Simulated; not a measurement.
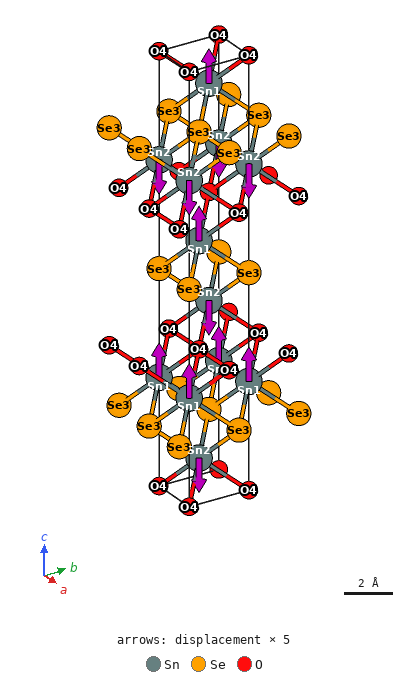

This is a relaxation of crystalline Sn$_{2}$SeO (a generated structure, set up in R-3m) (coarse preliminary run). The starting structure is drawn; purple arrows show the displacements (the part carried along by the change of the cell is left out), magnified 5 times.

The picture is a ball-and-stick view of the conventional cell (3 times the calculation's cell), seen slightly off an axis. Lengths and directions refer to the drawn axes.

Level of theory: DFT PBE+D3(BJ), scalar-relativistic, plane waves, PAW.

Input
```yaml
crystal:
  lattice:
    - [1.9302308317, 1.1144192903, 6.3041074979]
    - [-1.9302308317, 1.1144192903, 6.3041074979]
    - [0.0, -2.2288385806, 6.3041074979]
  atoms:
    - { symbol: Sn, position: [0.25, 0.25, 0.25] }
    - { symbol: Sn, position: [0.75, 0.75, 0.75] }
    - { symbol: Se, position: [0.5, 0.5, 0.5] }
    - { symbol: O, position: [0.0, 0.0, 0.0] }
basis:
  ecutwfc: 420
kpoints:
  mp_grid: { grid: [6, 6, 6] }
hamiltonian:
  xc: pbe
  dispersion: d3bj
scf:
  occupations: { method: gaussian, width: 0.1 }
output:
  forces: true
  stress: true
  eigenvalues: true
relax:
  adjacent_minimum: "off"
  f_tol: 0.05
  max_steps: 80
  cell: { stress_tol: 0.5 }
```

### What happened in the run?

The largest moves relative to the cell, 0.31 Å, are those of Sn1 and Sn2. Sn2 goes along −c. O and Se stay in place. Cell: a = b 3.860 → 3.922 Å (+1.6 %), c 18.912 → 18.788 Å (−0.7 %). Volume +2.5 %. Near-neighbour distances that change, for instance: Sn1–Se3 2.730 → 2.938 Å, Sn1–O4 2.730 → 2.591 Å. Among the angles between lasting bonds that change: Sn1–Se3–Sn2 90.0° → 96.3°, Sn1–Se3–Sn1 90.0° → 83.7°, Se3–Sn1–Se3 90.0° → 83.7°. The space group stays R-3m (No. 166). The energy falls by 259 meV per atom in 4 accepted moves (5 points after the start). Largest force component: 3.3 eV/Å at the start, 0.0047 eV/Å at the end. The pressure goes from 6.69 to −0.10 GPa. The SCF was repeated once at an unchanged geometry on a basis and grid sized afresh for the cell, which shifted the energy by 0.6 meV per atom at most.

Timing: the PBE+D3(BJ) cell relaxation behind this (4 atoms in its input) needed 29 s (wall time) on one thread (processor not recorded). The program was a development build.
